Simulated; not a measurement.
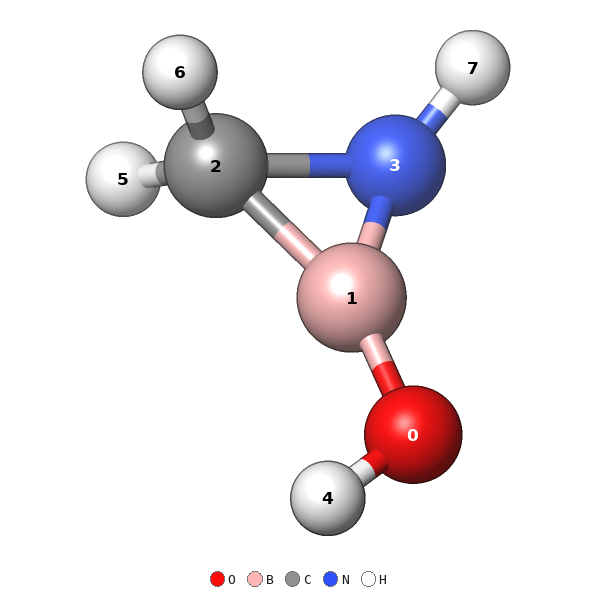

Starting geometry of the run. Atoms are numbered from 0, in the order of the input.

Input:

```yaml
crystal:
  periodic: [false, false, false]
  atoms:
    - {symbol: O, position_ang: [-1.271629, 0.906717, -1.144906]}
    - {symbol: B, position_ang: [-0.385136, 0.179157, -0.435471]}
    - {symbol: C, position_ang: [0.775879, -0.031161, 0.559219]}
    - {symbol: N, position_ang: [-0.042831, -1.093357, -0.095520]}
    - {symbol: H, position_ang: [-1.085433, 1.847234, -1.119114]}
    - {symbol: H, position_ang: [1.831018, -0.023906, 0.290110]}
    - {symbol: H, position_ang: [0.605616, 0.139972, 1.623939]}
    - {symbol: H, position_ang: [-0.335182, -1.981956, 0.265942]}
basis:
  gaussian: {orbitals: "6-31G*"}
hamiltonian: {xc: {name: BLYP}, dispersion: d3bj}
md: {timestep: 0.5 fs, n_steps: 20, ensemble: nvt_langevin, temperature: 500, initial_velocities: maxwell_boltzmann, friction: 0.01, seed: 184}
```

Command:

```sh
dft run in.yaml --threads 2 --pin off --events-out ev --progress --plain --max-ram 4352MiB
```

Output (its end):

```
mean field -5313.53397162 eV, -195.2687718144 hartree, gradient 1.2e-5 eV, S^2 0.000000; 1 other end points of the search recorded, 0 dependent functions left out
the calculation of the forces begins
reference -5313.53419979 eV, -195.2687801994 hartree; 15, 15 occupied and 53, 53 virtual orbitals, 799 factors
md step    20: t =    10.00 fs  T =   257.7 K  F+E_penalty+E_count = -5313.76655947 eV  E_kin = 0.266487 eV  (48 SCF iters, 3 dispersion substeps)
Total energy: -5313.76678763 eV, -195.2773276451 hartree
Atom 0 at    -1.262712     0.928104    -1.231198 Å, force     1.222418    -1.044972     0.619914 eV/Å
Atom 1 at    -0.302886     0.192244    -0.516504 Å, force    -1.051263    -1.899493     0.901152 eV/Å
Atom 2 at     0.761079    -0.013951     0.622886 Å, force    -1.343892    -0.048784    -0.952975 eV/Å
Atom 3 at    -0.067363    -1.132964    -0.029439 Å, force     0.308730     2.835150    -0.456571 eV/Å
Atom 4 at    -1.087087     1.830323    -0.924045 Å, force    -0.125356     0.747698    -0.182537 eV/Å
Atom 5 at     1.786889    -0.040950     0.413401 Å, force     2.020788    -0.067210    -0.651971 eV/Å
Atom 6 at     0.642108     0.171631     1.674413 Å, force    -0.688816     0.214647     0.935633 eV/Å
Atom 7 at    -0.014141    -2.075453     0.299654 Å, force    -0.342610    -0.737036    -0.212644 eV/Å
Dipole moment:     0.156021     0.098262     0.215150 e Å
```

The run converged.

Run time: the run behind this (8 atoms in its input) needed 19 s on 2 threads of Arm Neoverse V1. The host was shared, and the program was a development build.
